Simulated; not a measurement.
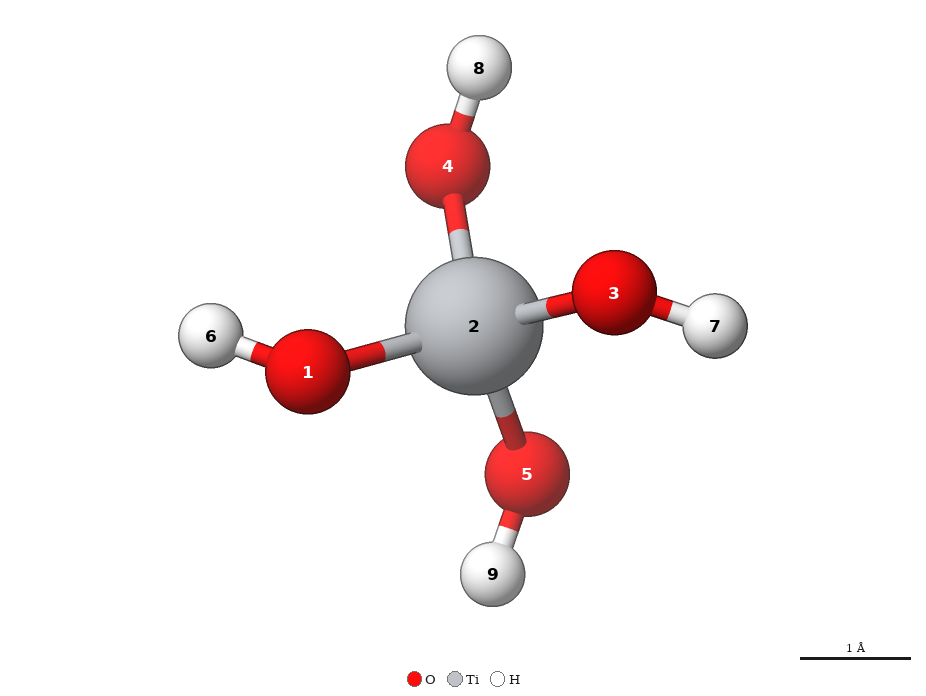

The view is orthographic, and the bar gives the scale. The species is neutral and a spin singlet. The computed structure is the end point of a PBE-D4/def2-SVP optimisation. No frequency run is at hand to confirm it as a minimum.

Give an XYZ file in the frame of the picture: x to the right, y up, z towards the viewer, origin at the mean of the atomic positions.

```xyz
9
H4O4Ti
O   -1.53  -0.42   0.88
Ti   0.00   0.00   0.00
O    1.28   0.31   1.24
O   -0.24   1.46  -1.03
O    0.48  -1.36  -1.09
H   -2.41  -0.09   0.66
H    2.20   0.00   1.17
H    0.05   2.37  -0.82
H    0.17  -2.27  -1.02
```

The calculation behind this (9 atoms in its input) took 18 s on 4 threads of Arm Neoverse V2. The host was shared with other jobs. The program was a development build.
